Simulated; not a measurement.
**C$_{2}$H$_{9}$B$_{3}$: density, localisation and related maps**

The calculation's input:

```
crystal:
  periodic: [false, false, false]
  atoms:
    - symbol: C
      position_ang: [0.279448, 0.466619, 0.675800]
    - symbol: C
      position_ang: [0.264249, 3.196752, 0.939386]
    - symbol: B
      position_ang: [1.037360, -0.136348, -0.543022]
    - symbol: B
      position_ang: [-1.095531, -0.259961, 0.604872]
    - symbol: B
      position_ang: [-0.096975, 1.897168, 0.130286]
    - symbol: H
      position_ang: [2.142850, -0.601715, -0.355327]
    - symbol: H
      position_ang: [0.570385, -0.158090, -1.658613]
    - symbol: H
      position_ang: [0.802920, 0.441842, 1.645833]
    - symbol: H
      position_ang: [-1.766833, -0.293642, -0.400766]
    - symbol: H
      position_ang: [-1.502106, -0.812846, 1.606335]
    - symbol: H
      position_ang: [-0.674257, 2.015489, -0.929603]
    - symbol: H
      position_ang: [0.787584, 3.040817, 1.902532]
    - symbol: H
      position_ang: [0.886514, 3.862003, 0.298311]
    - symbol: H
      position_ang: [-0.666058, 3.779462, 1.127721]
basis:
  gaussian: {orbitals: def2-SVPD}
output: {forces: true, orbitals: {seedname: orbitals}}
hamiltonian: {xc: {name: PBE0}}
```

Launched as:

```sh
dft run input.yaml --threads 2 --pin off --max-ram 4350MiB --events-out events.jsonl --progress --plain --runs-dir runs
```

Geometry: BLYP-D3(BJ)/def2-SVP.

Method: isolated molecule in a Gaussian basis; Kohn-Sham density functional theory, functional PBE0.

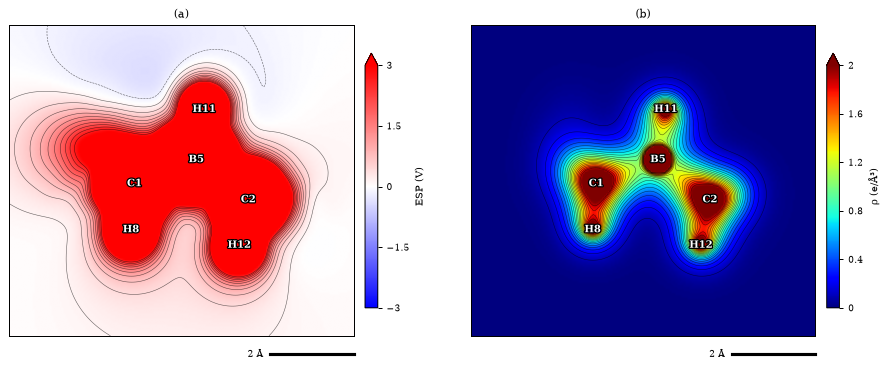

Figure 1. (a) electrostatic potential; (b) total electron density on the plane of atoms C1, B5 and C2.

What do the fields say about this system?

Answer. Atoms in the plane: C, B and H. C–B (1.58 Å): ρ is about 1.3 e/Å³ halfway. C–H (1.10 Å): ρ is about 1.9 e/Å³ halfway. B–H (1.21 Å): the density is about 1.2 e/Å³ at the midpoint. In this plane, outside the dense part of the molecule, the potential is most negative (−0.4 V) near H11.

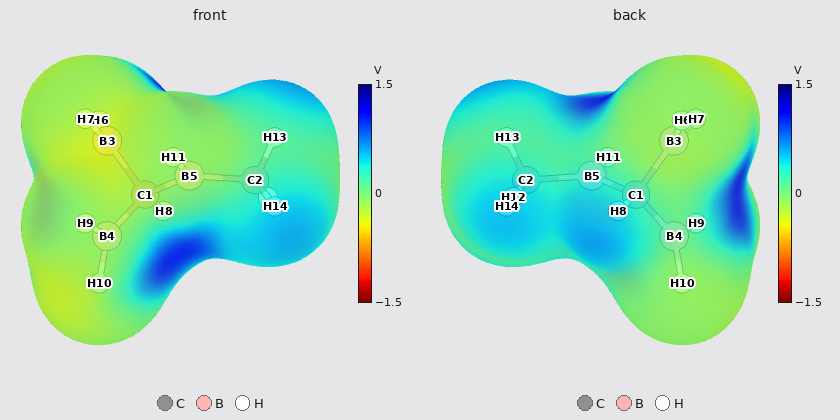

Figure 2. The electrostatic potential painted on the density surface at 0.001 e/bohr³, seen from the front and from behind; red is negative and blue positive.

Which sites attract a positive test charge, and which a negative one?

Answer. A positive charge is drawn to the negative regions and a negative charge to the positive ones. The most negative region (about −0.4 V, or −9 kcal/mol for a unit charge) lies over H7, H9 and H11, the most positive (about +1.1 V, or +25 kcal/mol for a unit charge) over B3, B4 and B5.

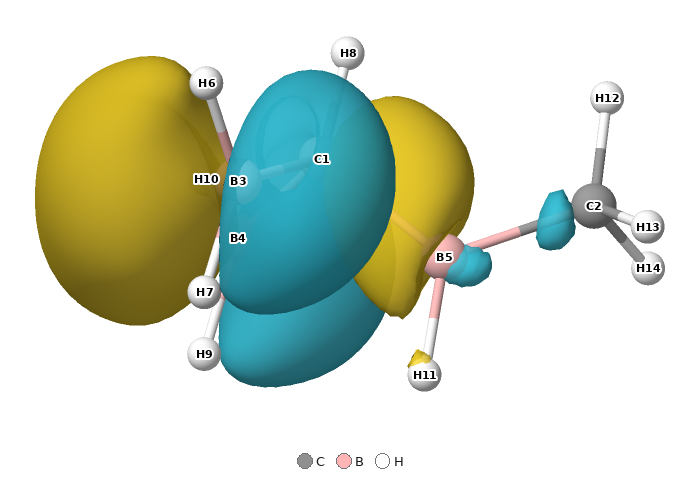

Figure 3. The LUMO at ±0.1 Å⁻³ᐟ² (yellow and cyan are the two phases), seen from one side.

What is the character of this orbital?

Answer. It lies mainly on B4 (about 30 %), B3 (about 30 %), C1 (about 10 %) and B5 (about 5 %). Its energy is −1.70 eV.

The run behind this (14 atoms in its input) took 6 s of wall time on 2 threads of Arm Neoverse V1. The host was shared, so the time is rough. The program was a development build.
